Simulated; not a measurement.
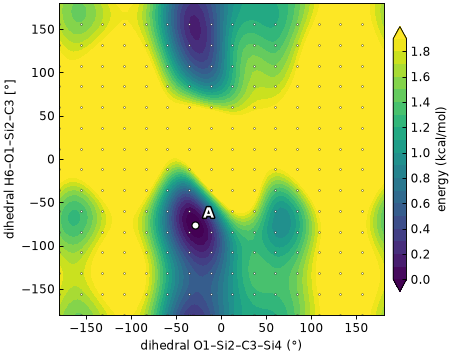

CH₇ClOSi₂, SMILES O[SiH2]C[SiH2]Cl. Coordinates scanned: (1) dihedral O1–Si2–C3–Si4; (2) dihedral H6–O1–Si2–C3. Nothing is relaxed (all other coordinates rigid). The scan uses a 15 × 15 grid. Points are written as (first, second). Energies are in kcal/mol, from the lowest grid point. These are results of RKS PBE0-D4/def2-SVP, not measurements.

In the figure: filled contours, dots at the grid points, one colour for all values above the top of the scale, the well A. Between grid points the surface is interpolated.

**Where is the minimum, and how stiff is the well along each coordinate? Take the well at A.**

The interpolated minimum is at dihedral O1–Si2–C3–Si4 ≈ −29°, dihedral H6–O1–Si2–C3 ≈ −76°. The curvatures there are about 0.29 eV/rad² and 0.14 eV/rad², with a cross term of about 0.086 eV/rad². Round the minimum the valley is somewhat tilted: raising dihedral O1–Si2–C3–Si4 shifts the best value of dihedral H6–O1–Si2–C3 downwards (coupling k₁₂/√(k₁₁k₂₂) about 0.4). (1 eV is 23.1 kcal/mol.)

Run time: the run behind this (12 atoms in its input) needed 45 min of wall time on one thread of Arm Neoverse N1. Command: `dft run input.yaml --threads 1 --pin off --max-ram 2560MiB --backend cpu --events-out ev --progress --plain --runs-dir out`. The host was shared with other jobs. The program was a development build.
